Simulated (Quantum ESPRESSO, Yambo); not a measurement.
# Quasiparticle gap of CdCl2 (1T monolayer) in Yambo, part 3 of 3

Wanted: ground state, empty states, screening and self-energy for CdCl2 (1T monolayer).

Quantum ESPRESSO 7.5 and Yambo 5.3.0; PBE and many-body steps on it, plane waves. Known limits of the many-body steps: not at the basis limit; d shell near the gap, gap tends to lie low.

So far. Step 3 (Bands along the symmetry lines): The gap is 3.878 eV, as in the run before at this level. Step 4 (Empty states on the mesh, 6×6×1 mesh, 346 bands): On this mesh the gap is 3.878 eV.

### Step 6. Screening and self-energy, 6×6×1 mesh, 346 bands, screening to 142.9 eV

G0W0 replaces the xc potential by the self-energy, built once from these orbitals. Only a window of levels is corrected, while the sums run over the empty bands that the input names.

This step: G0W0 on PBE with spin-orbit coupling, plane waves, norm-conserving pseudopotentials.

gw3.in reads:

```
HF_and_locXC
gw0
dyson
ppa
em1d
rim_cut
rim_w
RandQpts= 3000000
RandGvec= 100 RL
CUTGeo= "slab z"
RandGvecW= 9 RL
EXXRLvcs= 94 Ry
VXCRLvcs= 376 Ry
Chimod= "HARTREE"
% BndsRnXp
 1 | 346 |
%
NGsBlkXp= 10.5 Ry
% LongDrXp
 1 | 1 | 0 |
%
% GbndRnge
 1 | 346 |
%
DysSolver= "n"
ExtendOut
PPAPntXp= 27.21138 eV
% QPkrange
 1 | 1 | 31 | 38 |
%
```

Started as:

```
$ OMP_NUM_THREADS=1 mpirun -n 4 yambo -F gw3.in -J gw3 -C gw3 > gw3.log
```

Output:

```text
 Yambo, version 5.3.0

 [02] CORE Variables Setup
 =========================

  [... cell, symmetries and grids as in the set-up ...]

  [02.05] Energies & Occupations
  ==============================

  [X] === General ===
  [X] Electronic Temperature                        :  0.000000  0.000000 [eV K]
  [X] Bosonic    Temperature                        :  0.000000  0.000000 [eV K]
  [X] Finite Temperature mode                       : no
  [X] El. density                                   :  0.17168E+24 [cm-3]
  [X] Fermi Level                                   : -3.559940 [eV]

  [X] === Gaps and Widths ===
  [X] Conduction Band Min                           :  3.878296 [eV]
  [X] Valence Band Max                              :  0.000000 [eV]
  [X] Filled Bands                                  :   34
  [X] Empty Bands                                   :    35   346
  [X] Direct Gap                                    :  3.878296 [eV]
  [X] Direct Gap localized at k                     :  1
  [X] Indirect Gap                                  :  3.878296 [eV]
  [X] Indirect Gap between kpts                     :  1  1
  [X] Last valence band width                       :  0.226857 [eV]
  [X] 1st conduction band width                     :  1.401559 [eV]

 [03] Transferred momenta grid and indexing
 ==========================================

 IBZ Q-points                                      :   7
 BZ  Q-points                                      :   36

 K/Q-points units:
 rlu = crystal or reduced units; cc = cartesian coordinates; iku = interal k-units

 Q [1]          [rlu]:  0.000000  0.000000  0.000000
 Q [2]          [rlu]: -0.28580E-17  0.16667       0.0000
 Q [3]          [rlu]: -0.57161E-17  0.33333       0.0000
 Q [4]          [rlu]:  0.85741E-17 -0.50000       0.0000
 Q [5]          [rlu]:  0.166667  0.166667  0.000000
 Q [6]          [rlu]:  0.166667  0.333333  0.000000
 Q [7]          [rlu]:  0.333333  0.333333  0.000000

 [04] Coloumb potential Random Integration (RIM)
 ===============================================

 Performing RIM of v_slab

  [04.01] RIM initialization
  ==========================

  * Diagonal components only detected *

  8 x (sBL volume)        :  0.041244 [a.u.]
  sBZ random points       :  3000000
  Points outside the sBZ  :  24000829
  RL volume               :  0.185599 [a.u.]
  Integrated volume       :  0.185593 [a.u.]

  [04.02] RIM integrals
  =====================

  Gamma point sphere radius             :  0.038480 [a.u.]
  Points outside the sphere             :  2398884
  [Int_sBZ(q=0) 1/q^2]*(Vol_sBZ)^(-1/3) =:  7.481119
                                 should be <:  7.795600

  Summary of Coulomb integrals for non-metallic bands |Q|[au] RIM/Bare

  Q [1] 0.100000E-4 0.959659 * Q [2] 0.163880 0.993965
  Q [5] 0.283849 1.023605 * Q [3] 0.327760 1.022740
  Q [6] 0.433586 1.017396 * Q [4] 0.491641 1.014567
  Q [7] 0.567698 1.011260
  Non-periodic chartesian directions : none
  Optical renormalization            :  28.34589 [au]
  Polarizability dimension           : length

 [05] Coloumb potential CutOffslab
 =================================

 Cut directionsZ
 Slab Cutoff:Z
 Symmetry test passed : yes

 [06] Dipoles
 ============

  [06.01] Setup: observables and procedures
  =========================================

  [WARNING] [x,Vnl] slows the Dipoles computation. To neglect it rename the ns.kb_pp file

 [07] Dynamic Dielectric Matrix (PPA)
 ====================================

 [WR./gw3//ndb.pp]---------------------------------------------------------------
  Brillouin Zone Q/K grids (IBZ/BZ)                :    7   36    7   36
  RL vectors                                       :  24237 [WF]
  Coulomb cutoff potential                         : slab z
  Electronic Temperature                           :  0.000000 [K]
  Bosonic    Temperature                           :  0.000000 [K]
  PPA    diel. fun.  energies                      : Perdew, Burke & Ernzerhof(X)+Perdew, Burke & Ernzerhof(C)
  wavefunctions                                    : Perdew, Burke & Ernzerhof(X)+Perdew, Burke & Ernzerhof(C)
  Global Gauge                                     : length
  X matrix size                                    :   761
  X band range                                     :     1   346
  X e/h energy range                               : -1.000000 -1.000000 [eV]
  X Time ordering                                  : R
  X Hxc Kernel                                     : HARTREE
  X Drude frequency                                :  0.000000  0.000000
  X poles                                          :  100.0000 [o/o]
  RL vectors in the sum                            :  24237
  [r,Vnl] included                                 : yes
  Field direction                                  :  0.707107E-5  0.707107E-5   0.00000
  BZ energy Double Grid                            : no
  BZ energy DbGd points                            : 0
  BZ Q point size factor                           : -1.000000
  X Optical Averaged directions                    : none

 [08] Local Exchange-Correlation + Non-Local Fock
 ================================================

 [VXC] Plane waves :  164551
 [EXS] Plane waves :  20607

 QP @ state[ 1 ] K range:  1  1
 QP @ state[ 1 ] b range:   31   38

 [xc] Functional : Perdew, Burke & Ernzerhof(X)+Perdew, Burke & Ernzerhof(C)
 [xc] LIBXC used to calculate xc functional
  PP Number of Atomic Species                      :  2
  NLCC RL compoments                               :  164551
  PP Number of Atomic Species                      :  2
  NLCC RL compoments                               :  164551

 [xc] E_xc :  -21.15103 [Ha]
      E_xc :  -42.30207 [Ry]

  Local XC kind (lXC) : Perdew, Burke & Ernzerhof(X)+Perdew, Burke & Ernzerhof(C)
  Non-Local XC kind (nlXC) : Hartree-Fock

  Corrections @ K [1] :  [eV]
 <31|nlXC|31> = -20.45098 -0.59856E-18 <31|lXC|31> = -16.17156 -0.303429E-7
 <32|nlXC|32> = -20.45098  0.10639E-16 <32|lXC|32> = -16.17156  0.301545E-7
 <33|nlXC|33> = -20.24326 -0.19264E-17 <33|lXC|33> = -16.02066 -0.742102E-6
 <34|nlXC|34> = -20.24326 -0.22076E-17 <34|lXC|34> = -16.02066  0.742105E-6
 <35|nlXC|35> = -7.470416  0.23064E-18 <35|lXC|35> = -11.55294 -0.154524E-6
 <36|nlXC|36> = -7.470416  0.10824E-18 <36|lXC|36> = -11.55294  0.202415E-7
 <37|nlXC|37> = -4.517276  0.40749E-18 <37|lXC|37> = -8.575861  0.224186E-7
 <38|nlXC|38> = -4.517276 -0.32350E-18 <38|lXC|38> = -8.575862 -0.153773E-6

 [09] Dyson equation: Newton solver
 ==================================

  [09.01] RIM-W interpolation
  ===========================

  [WARNING] RIM-W works only for 2D semiconductors with slab cutoff
  Found compatible q grid: 2D
  q_min[ 1 ]:  0.16667      0.40597E-12   0.0000     [rlu]
   0.166667  0.083333  0.000000 [iku]
  q_min[ 2 ]:  0.28580E-17  0.16667       0.0000     [rlu]
   0.28580E-17  0.16667       0.0000     [iku]
  G-vectors :   9
  G-vectors loaded:   61
  Number of interpolated frequencies:  2

  Evaluating coefficients q = 0
  Evaluating coefficients q = 0

  [09.02] RIM-W integrals
  =======================

  8 x (sBL volume)        :  0.041244 [a.u.]
  sBZ random points       :  3000000
  Points outside the sBZ  :  24000829
  RL volume               :  0.185599 [a.u.]
  Integrated volume       :  0.185593 [a.u.]

  [09.03] RIM integrals
  =====================

  Comparison between head Wc = W - v averages: < Wc > [au] RIM-W/RIM

   < -Wc [Q = 1] > 0.151495E-1 0.883130E-5 * < -Wc [Q = 2] > 0.003612 0.003485
   < -Wc [Q = 3] > 0.750274E-3 0.739036E-3 * < -Wc [Q = 4] > 0.269609E-3 0.267087E-3
   < -Wc [Q = 5] > 0.001064 0.001046 * < -Wc [Q = 6] > 0.375799E-3 0.372404E-3
   < -Wc [Q = 7] > 0.187644E-3 0.186783E-3

  Comparison between head Wc = W - v averages: < Wc > [au] RIM-W/RIM

   < -Wc [G = 1,G`=0] > 0.151495E-1 0.883130E-5 * < -Wc [G = 2,G`=0] >-0.001323 0.000000
   < -Wc [G = 3,G`=0] >-0.001323 0.000000 * < -Wc [G = 4,G`=0] > 0.206812E-4  0.00000
   < -Wc [G = 5,G`=0] > 0.206844E-4  0.00000 * < -Wc [G = 6,G`=0] > 0.778185E-4  0.00000
   < -Wc [G = 7,G`=0] > 0.778169E-4  0.00000 * < -Wc [G = 8,G`=0] >-0.192697E-4  0.00000
   < -Wc [G = 9,G`=0] >-0.192700E-4  0.00000

 [10] G0W0 (W PPA)
 =================

 [  GW  ] Bands range     :     1   346
 [GW/PPA] G damping       :  0.100000 [eV]

 QP @ state[ 1 ] K range:  1  1
 QP @ state[ 1 ] b range:   31   38

  Sc/G bands                                       :     1   346
  Sc/G damping                                     :  0.100000 ev
  Sc bands terminator                              : no
  Sx RL components                                 :  20607

  QP @ state[ 1 ] K range                          :  1  1
  QP @ state[ 1 ] b range                          :   31   38
  GF energies kind                                 : Perdew, Burke & Ernzerhof(X)+Perdew, Burke & Ernzerhof(C)
  GF WF`s kind                                     : Perdew, Burke & Ernzerhof(X)+Perdew, Burke & Ernzerhof(C)
  Xs energies kind                                 : Perdew, Burke & Ernzerhof(X)+Perdew, Burke & Ernzerhof(C)
  Xs WF`s kind                                     : Perdew, Burke & Ernzerhof(X)+Perdew, Burke & Ernzerhof(C)

 [14] Game Over & Game summary
```

This step gave:

| Quantity | Value |
| --- | --- |
| G0W0 gap on the points computed | 6.680 eV |
| starting gap on the mesh | 3.878 eV |
| k of the valence top | 0, 0, 0 |
| k of the conduction bottom | 0, 0, 0 |
| least direct G0W0 gap on the computed points | 6.680 eV |
| Z at the valence top | 0.8031 |
| Z at the conduction bottom | 0.8463 |

The gap on the mesh goes from 3.88 eV to 6.68 eV, a correction of +2.80 eV.

Limits: finite bands, cutoff and mesh; d shell near the gap, gap tends to lie low. v1 is the top filled band, c1 the lowest empty one. The levels before and after the correction (eV, zero at the valence-band top of each column):

```csv
,conduction bottom,valence top
Kohn-Sham,3.88,0.00
G0W0,6.68,0.00
```

```csv
,level,energy (eV)
Kohn-Sham,Γ v4-v3,-0.048
Kohn-Sham,Γ v2-v1,0.000
Kohn-Sham,Γ c1-c2,3.878
Kohn-Sham,Γ c3-c4,6.213
G0W0,Γ v4-v3,-0.050
G0W0,Γ v2-v1,0.000
G0W0,Γ c1-c2,6.680
G0W0,Γ c3-c4,8.810
```

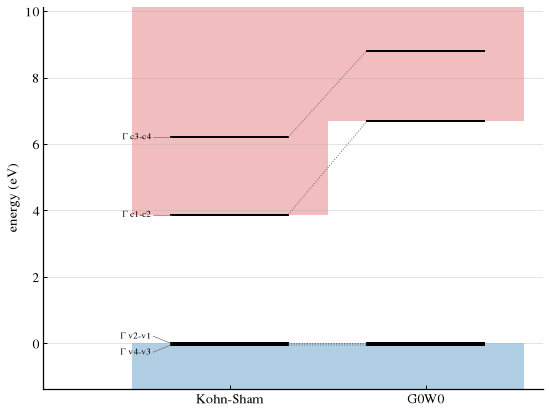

Levels before and after the correction. Shaded: valence and conduction bands.

### Step 7. Where the time went

Times are wall times on the hardware named with each run, good to a factor of about two.

```csv
step,time,memory (GiB)
ground state,2.6 min,2.0
bands along the symmetry lines,1.9 min,1.2
empty states on the mesh,10 min,5.0
```

### Step 8. Outcome

```yaml
pbe_gap: 3.88 eV, direct
g0w0_gap_on_the_mesh: 6.68 eV
gw_settings: 6×6×1 mesh, 346 bands, screening to 142.9 eV, Godby-Needs plasmon pole
known_limits: not at the basis limit; d shell near the gap, gap tends to lie low
```

What this shows: G0W0 moves the gap on the mesh from 3.88 eV to 6.68 eV (+2.80 eV), with Z of 0.80 and 0.85 at the edges. Only 1 of the mesh's irreducible points was corrected, so a valley elsewhere could overtake. The dearest step here is «screening and self-energy». Bands and cutoff are finite, so the gap is not at the basis limit. The miss can reach some tenths of an eV and take either sign; the mesh is an error of its own. In the G0W0 run levels were corrected at 1 k point alone, so a gap called «on the mesh» is the least over those, and an edge elsewhere would be missed. A d shell, filled or nearly so, lies near the gap. One-shot GW converges very slowly in bands there, not always from below, and on a semilocal start the gap tends to come out low; starts rich in exact exchange can overshoot instead.

[Paths, hosts, dates, memory and timing lines, banners, echoed tables and standing remarks are left out of the program output.]

[Logs are printed without paths, hosts, clocks, repeated set-up lines and the standing remarks that a program may print on its own settings, such as how far it seeks lower states.]

[Runs of the session that timed out or met a known fault of the program may be left out.]

[Hosts, paths, dates, database ids (printed as entryN), source tags and the programs' standing remarks are cut or masked in the printed files.]
